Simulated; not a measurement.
# C3H12O3Si2: relaxing the atoms

The task, for C3H12O3Si2: one run (relaxing the atoms).

Program: an electronic-structure code. Level of theory: DFT PBE0, Gaussian basis def2-svp. These are calculated values, not measurements.

## 1. The structure to begin with

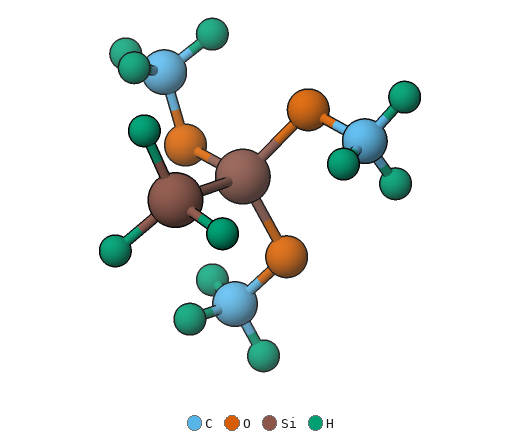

Start, viewed from a chosen angle; carbon blue, oxygen orange, silicon brown, hydrogen teal.

Coordinates:

```xyz
20

C    -2.2137   -0.7256   -1.1878
O    -1.5435   -0.9635    0.0251
Si    0.0220   -0.2130   -0.0217
Si   -0.2075    2.0086    0.2044
O     0.9989   -0.8281    1.2758
C     0.2459   -0.8429    2.4631
O     0.7879   -0.5633   -1.5405
C     2.1553   -0.2464   -1.4600
H    -1.6949   -1.2168   -2.0403
H    -2.3491    0.3623   -1.3783
H    -3.2264   -1.1730   -1.1205
H    -0.9762    2.3006    1.4231
H     1.1206    2.6313    0.3020
H    -0.9175    2.5495   -0.9638
H     0.8999   -1.1952    3.2868
H    -0.6054   -1.5555    2.3937
H    -0.1088    0.1747    2.7399
H     2.6796   -0.8984   -0.7270
H     2.6160   -0.4339   -2.4514
H     2.3169    0.8286   -1.2227
```

## 2. Relaxing the atoms: C3H12O3Si2

Input file input.yaml:

```yaml
crystal:
  periodic: [false, false, false]
  atoms:
    - { symbol: C, position_ang: [-2.213697, -0.725551, -1.18777] }
    - { symbol: O, position_ang: [-1.543468, -0.963486, 0.025064] }
    - { symbol: Si, position_ang: [0.022014, -0.21305, -0.021678] }
    - { symbol: Si, position_ang: [-0.207545, 2.008621, 0.204395] }
    - { symbol: O, position_ang: [0.998902, -0.828066, 1.275827] }
    - { symbol: C, position_ang: [0.245899, -0.842907, 2.463074] }
    - { symbol: O, position_ang: [0.787886, -0.563286, -1.540509] }
    - { symbol: C, position_ang: [2.155323, -0.246397, -1.459982] }
    - { symbol: H, position_ang: [-1.694874, -1.216833, -2.040279] }
    - { symbol: H, position_ang: [-2.349136, 0.362257, -1.378289] }
    - { symbol: H, position_ang: [-3.226381, -1.173034, -1.120533] }
    - { symbol: H, position_ang: [-0.976179, 2.300583, 1.423109] }
    - { symbol: H, position_ang: [1.120618, 2.631321, 0.302004] }
    - { symbol: H, position_ang: [-0.917478, 2.549538, -0.963811] }
    - { symbol: H, position_ang: [0.899898, -1.195151, 3.286784] }
    - { symbol: H, position_ang: [-0.605437, -1.555457, 2.39375] }
    - { symbol: H, position_ang: [-0.108845, 0.174686, 2.739889] }
    - { symbol: H, position_ang: [2.679608, -0.898435, -0.72699] }
    - { symbol: H, position_ang: [2.616017, -0.43392, -2.451387] }
    - { symbol: H, position_ang: [2.316876, 0.828567, -1.222668] }
basis:
  gaussian: { orbitals: def2-svp }
hamiltonian:
  xc: pbe0
magnetization:
  spin_polarized: false
relax:
  f_tol: 0.02
  max_steps: 100
scf:
  lower_state_search: "off"
```

The run is started by

```bash
> dft run input.yaml --threads 2 --pin off --max-ram 8192MiB --backend cpu --events-out ev --progress --plain --runs-dir out
```

Output:

```text
The last accepted step is kept in <dir> (removed where the run ends without a failure and the disk answers)
Engine: dft, x86_64-unknown-linux-gnu
Functional definition: PBE0
  parameter a = 0.25
  parameter kappa = 0.804
  parameter beta = 0.06672455060314922
  exchange = (1 - a)*pbe_x(kappa = kappa, mu = beta*pi^2/3) + a*exact_x
  correlation = pbe_c(beta = beta)
these checks for a lower state are left out or cut short: stability, starts, cluster_reference, orbital_swaps, neighbouring_geometries, increment
1918 factors; integrals over basis functions are off by at most 3.7e-4 eV
mean field evaluation 1: about -25166.3246 eV, gradient 6.7e1 eV
mean field evaluation 2: about -25156.6995 eV, gradient 9.8e1 eV
mean field evaluation 4: about -25175.4988 eV, gradient 3.3e0 eV
mean field evaluation 8: about -25175.5562 eV, gradient 1.1e-1 eV
mean field evaluation 16: about -25175.5563 eV, gradient 1.1e-5 eV
mean field -25175.55627638 eV, -925.1846285520 hartree, gradient 2.7e-6 eV, S^2 0.000000; 0 other end points of the search recorded, 0 dependent functions left out
the calculation of the forces begins
reference -25175.55631230 eV, -925.1846298722 hartree; 41, 41 occupied and 139, 139 virtual orbitals, 1918 factors
relax step   1: F+E_penalty+E_count = -25175.55627638 eV  Δ(F+E_penalty+E_count) = +0.000e0 eV  max|allowed force component| = 2.676e0 eV/Å  Δτ_max = 0.0000 Å  (16 SCF iters, accepted)
these checks for a lower state are left out or cut short: stability, starts, cluster_reference, orbital_swaps, neighbouring_geometries, increment
1918 factors; integrals over basis functions are off by at most 3.9e-4 eV
mean field -25175.97393288 eV, -925.1999771454 hartree, gradient 2.2e-6 eV, S^2 0.000000; 0 other end points of the search recorded, 0 dependent functions left out
the calculation of the forces begins
reference -25175.97396976 eV, -925.1999785007 hartree; 41, 41 occupied and 139, 139 virtual orbitals, 1918 factors
relax step   2: F+E_penalty+E_count = -25175.97393288 eV  Δ(F+E_penalty+E_count) = -4.177e-1 eV  max|allowed force component| = 1.882e0 eV/Å  Δτ_max = 0.1665 Å  (17 SCF iters, accepted)
these checks for a lower state are left out or cut short: stability, starts, cluster_reference, orbital_swaps, neighbouring_geometries, increment
1918 factors; integrals over basis functions are off by at most 3.7e-4 eV
mean field evaluation 32: about -25176.1791 eV, gradient 2.0e-6 eV
mean field -25176.17911365 eV, -925.2075173994 hartree, gradient 1.9e-6 eV, S^2 0.000000; 0 other end points of the search recorded, 0 dependent functions left out
the calculation of the forces begins
reference -25176.17915124 eV, -925.2075187809 hartree; 41, 41 occupied and 139, 139 virtual orbitals, 1918 factors
relax step   3: F+E_penalty+E_count = -25176.17911365 eV  Δ(F+E_penalty+E_count) = -2.052e-1 eV  max|allowed force component| = 7.774e-1 eV/Å  Δτ_max = 0.0944 Å  (17 SCF iters, accepted)
these checks for a lower state are left out or cut short: stability, starts, cluster_reference, orbital_swaps, neighbouring_geometries, increment
1918 factors; integrals over basis functions are off by at most 3.7e-4 eV
mean field -25176.22219437 eV, -925.2091005868 hartree, gradient 7.1e-7 eV, S^2 0.000000; 0 other end points of the search recorded, 0 dependent functions left out
the calculation of the forces begins
reference -25176.22223216 eV, -925.2091019756 hartree; 41, 41 occupied and 139, 139 virtual orbitals, 1918 factors
relax step   4: F+E_penalty+E_count = -25176.22219437 eV  Δ(F+E_penalty+E_count) = -4.308e-2 eV  max|allowed force component| = 4.097e-1 eV/Å  Δτ_max = 0.0453 Å  (19 SCF iters, accepted)
these checks for a lower state are left out or cut short: stability, starts, cluster_reference, orbital_swaps, neighbouring_geometries, increment
1918 factors; integrals over basis functions are off by at most 3.7e-4 eV
mean field -25176.24349192 eV, -925.2098832572 hartree, gradient 1.2e-6 eV, S^2 0.000000; 0 other end points of the search recorded, 0 dependent functions left out
the calculation of the forces begins
reference -25176.24352956 eV, -925.2098846405 hartree; 41, 41 occupied and 139, 139 virtual orbitals, 1918 factors
relax step   5: F+E_penalty+E_count = -25176.24349192 eV  Δ(F+E_penalty+E_count) = -2.130e-2 eV  max|allowed force component| = 1.173e-1 eV/Å  Δτ_max = 0.1972 Å  (18 SCF iters, accepted)
these checks for a lower state are left out or cut short: stability, starts, cluster_reference, orbital_swaps, neighbouring_geometries, increment
1918 factors; integrals over basis functions are off by at most 3.7e-4 eV
mean field -25176.24596834 eV, -925.2099742642 hartree, gradient 6.3e-7 eV, S^2 0.000000; 0 other end points of the search recorded, 0 dependent functions left out
the calculation of the forces begins
reference -25176.24600600 eV, -925.2099756481 hartree; 41, 41 occupied and 139, 139 virtual orbitals, 1918 factors
relax step   6: F+E_penalty+E_count = -25176.24596834 eV  Δ(F+E_penalty+E_count) = -2.476e-3 eV  max|allowed force component| = 2.500e-2 eV/Å  Δτ_max = 0.0314 Å  (19 SCF iters, accepted)
these checks for a lower state are left out or cut short: stability, starts, cluster_reference, orbital_swaps, neighbouring_geometries, increment
1918 factors; integrals over basis functions are off by at most 3.7e-4 eV
mean field -25176.24667015 eV, -925.2100000552 hartree, gradient 6.4e-7 eV, S^2 0.000000; 0 other end points of the search recorded, 0 dependent functions left out
the calculation of the forces begins
reference -25176.24670783 eV, -925.2100014399 hartree; 41, 41 occupied and 139, 139 virtual orbitals, 1918 factors
relax step   7: F+E_penalty+E_count = -25176.24667015 eV  Δ(F+E_penalty+E_count) = -7.018e-4 eV  max|allowed force component| = 3.730e-2 eV/Å  Δτ_max = 0.0277 Å  (19 SCF iters, accepted)
these checks for a lower state are left out or cut short: stability, starts, cluster_reference, orbital_swaps, neighbouring_geometries, increment
1918 factors; integrals over basis functions are off by at most 3.8e-4 eV
mean field evaluation 64: about -25176.2471 eV, gradient 1.3e-1 eV
mean field -25176.24713980 eV, -925.2100173142 hartree, gradient 6.8e-7 eV, S^2 0.000000; 0 other end points of the search recorded, 0 dependent functions left out
the calculation of the forces begins
reference -25176.24717755 eV, -925.2100187019 hartree; 41, 41 occupied and 139, 139 virtual orbitals, 1918 factors
relax step   8: F+E_penalty+E_count = -25176.24713980 eV  Δ(F+E_penalty+E_count) = -4.696e-4 eV  max|allowed force component| = 5.670e-2 eV/Å  Δτ_max = 0.0641 Å  (19 SCF iters, accepted)
these checks for a lower state are left out or cut short: stability, starts, cluster_reference, orbital_swaps, neighbouring_geometries, increment
1918 factors; integrals over basis functions are off by at most 3.8e-4 eV
mean field -25176.24765928 eV, -925.2100364049 hartree, gradient 6.3e-7 eV, S^2 0.000000; 0 other end points of the search recorded, 0 dependent functions left out
the calculation of the forces begins
reference -25176.24769703 eV, -925.2100377924 hartree; 41, 41 occupied and 139, 139 virtual orbitals, 1918 factors
relax step   9: F+E_penalty+E_count = -25176.24765928 eV  Δ(F+E_penalty+E_count) = -5.195e-4 eV  max|allowed force component| = 3.009e-2 eV/Å  Δτ_max = 0.0127 Å  (20 SCF iters, accepted)
these checks for a lower state are left out or cut short: stability, starts, cluster_reference, orbital_swaps, neighbouring_geometries, increment
1918 factors; integrals over basis functions are off by at most 3.8e-4 eV
mean field -25176.24790328 eV, -925.2100453720 hartree, gradient 8.6e-7 eV, S^2 0.000000; 0 other end points of the search recorded, 0 dependent functions left out
the calculation of the forces begins
reference -25176.24794104 eV, -925.2100467595 hartree; 41, 41 occupied and 139, 139 virtual orbitals, 1918 factors
relax step  10: F+E_penalty+E_count = -25176.24790328 eV  Δ(F+E_penalty+E_count) = -2.440e-4 eV  max|allowed force component| = 9.550e-3 eV/Å  Δτ_max = 0.0085 Å  (13 SCF iters, accepted)
Total energy: -25176.24794104 eV, -925.2100467595 hartree
Atom 0 at    -2.300802    -0.802135    -1.300100 Å, force    -0.002388     0.000311    -0.003949 eV/Å
Atom 1 at    -1.458015    -0.847068    -0.181261 Å, force     0.009550     0.004824     0.002473 eV/Å
Atom 2 at     0.012211    -0.117025    -0.011867 Å, force     0.000687    -0.009397    -0.000794 eV/Å
Atom 3 at    -0.228403     2.206472     0.224601 Å, force    -0.000111    -0.000471    -0.000020 eV/Å
Atom 4 at     0.756325    -0.769840     1.308454 Å, force    -0.003619     0.004730    -0.009218 eV/Å
Atom 5 at     0.212239    -0.938878     2.588885 Å, force    -0.002696    -0.000436     0.004135 eV/Å
Atom 6 at     0.919106    -0.483230    -1.340974 Å, force    -0.006887     0.002661     0.007748 eV/Å
Atom 7 at     2.300663    -0.307284    -1.497267 Å, force     0.004840     0.000605     0.000267 eV/Å
Atom 8 at    -1.795410    -1.182139    -2.204056 Å, force     0.000527     0.000701    -0.000587 eV/Å
Atom 9 at    -2.657293     0.223022    -1.510331 Å, force    -0.000007     0.000044     0.000931 eV/Å
Atom 10 at    -3.181540    -1.432066    -1.103959 Å, force    -0.000588    -0.001817     0.000964 eV/Å
Atom 11 at    -0.836805     2.550986     1.548654 Å, force     0.000064     0.000147    -0.000023 eV/Å
Atom 12 at     1.097798     2.895672     0.134437 Å, force     0.000062    -0.000140    -0.000263 eV/Å
Atom 13 at    -1.111558     2.766110    -0.847228 Å, force    -0.000170     0.000101     0.000235 eV/Å
Atom 14 at     0.954423    -1.446221     3.223498 Å, force     0.001752    -0.001600     0.000024 eV/Å
Atom 15 at    -0.702567    -1.554844     2.562749 Å, force    -0.000753     0.000525    -0.000213 eV/Å
Atom 16 at    -0.036920     0.027330     3.064903 Å, force     0.000783     0.000211    -0.000576 eV/Å
Atom 17 at     2.868835    -0.850059    -0.722967 Å, force     0.000085     0.000458     0.000833 eV/Å
Atom 18 at     2.596818    -0.697376    -2.482709 Å, force    -0.000496    -0.001694    -0.001547 eV/Å
Atom 19 at     2.590898     0.758575    -1.453462 Å, force    -0.000633     0.000236    -0.000422 eV/Å
Dipole moment:    -0.001322     0.014167     0.001524 e Å
Checks for a lower state left out: stability, starts, cluster_reference, orbital_swaps, neighbouring_geometries, increment
```

Wall time 77 s (2 threads of Intel Xeon at 2.30GHz, shared host); peak memory 0.59 GiB.

Step by step:

```
step  E - E(step 1) (eV)  largest force component (eV/Å)
   1              0.0000                          2.6765
   2             -0.4177                          1.8824
   3             -0.6228                          0.7774
   4             -0.6659                          0.4098
   5             -0.6872                          0.1173
   6             -0.6897                          0.0250
   7             -0.6904                          0.0373
   8             -0.6909                          0.0567
   9             -0.6914                          0.0301
  10             -0.6916                          0.0095
```

Step 1 is the start.

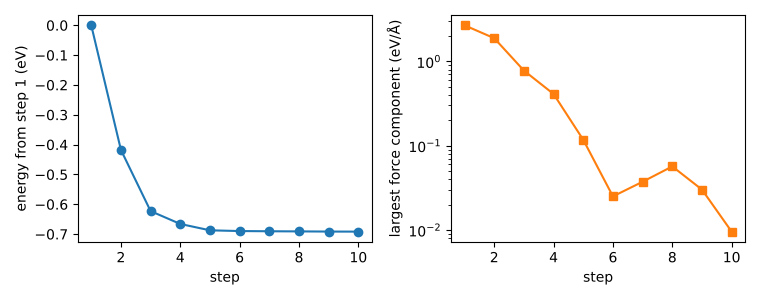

Energy and largest force along the relaxation.

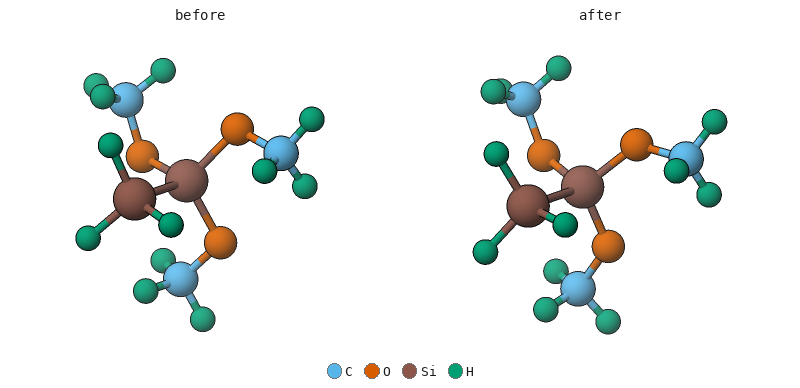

The structure before (left) and after (right) the relaxation, drawn at the same scale.

Before: Bond lengths (14 of 19 bonds, heavy atoms first): C1–O2 1.406 Å, O2–Si3 1.737 Å, Si3–Si4 2.245 Å, Si3–O5 1.737 Å, O5–C6 1.406 Å, Si3–O7 1.737 Å, O7–C8 1.406 Å, C1–H9 1.112 Å, C1–H10 1.113 Å, C1–H11 1.109 Å, Si4–H12 1.470 Å, Si4–H13 1.470 Å, Si4–H14 1.470 Å, C6–H15 1.109 Å. Angles (14 of 33 angles, heavy atoms first): C1–O2–Si3 109.5°, O2–Si3–Si4 109.4°, O2–Si3–O5 109.5°, O2–Si3–O7 109.5°, Si4–Si3–O5 109.4°, Si4–Si3–O7 109.4°, O5–Si3–O7 109.5°, Si3–O5–C6 109.5°, Si3–O7–C8 109.5°, O2–C1–H9 111.3°, O2–C1–H10 111.8°, O2–C1–H11 108.3°, Si3–Si4–H12 109.5°, Si3–Si4–H13 109.5°.

After: Bond lengths (14 of 19 bonds, heavy atoms first): C1–O2 1.401 Å, O2–Si3 1.650 Å, Si3–Si4 2.348 Å, Si3–O5 1.650 Å, O5–C6 1.401 Å, Si3–O7 1.650 Å, O7–C8 1.401 Å, C1–H9 1.103 Å, C1–H10 1.106 Å, C1–H11 1.100 Å, Si4–H12 1.497 Å, Si4–H13 1.497 Å, Si4–H14 1.497 Å, C6–H15 1.100 Å. Angles (14 of 33 angles, heavy atoms first): C1–O2–Si3 127.1°, O2–Si3–Si4 110.9°, O2–Si3–O5 108.0°, O2–Si3–O7 108.0°, Si4–Si3–O5 110.9°, Si4–Si3–O7 110.9°, O5–Si3–O7 108.0°, Si3–O5–C6 127.1°, Si3–O7–C8 127.1°, O2–C1–H9 111.6°, O2–C1–H10 112.1°, O2–C1–H11 108.7°, Si3–Si4–H12 111.0°, Si3–Si4–H13 111.0°.

## 3. Summary of results

```
step  energy (eV)  charge  2S+1 typed  ⟨S²⟩  dipole (D)  time
   2   -25176.248       0           1  0.00        0.07  77 s
```

The values hold for the settings typed; their convergence was not tested in this session.
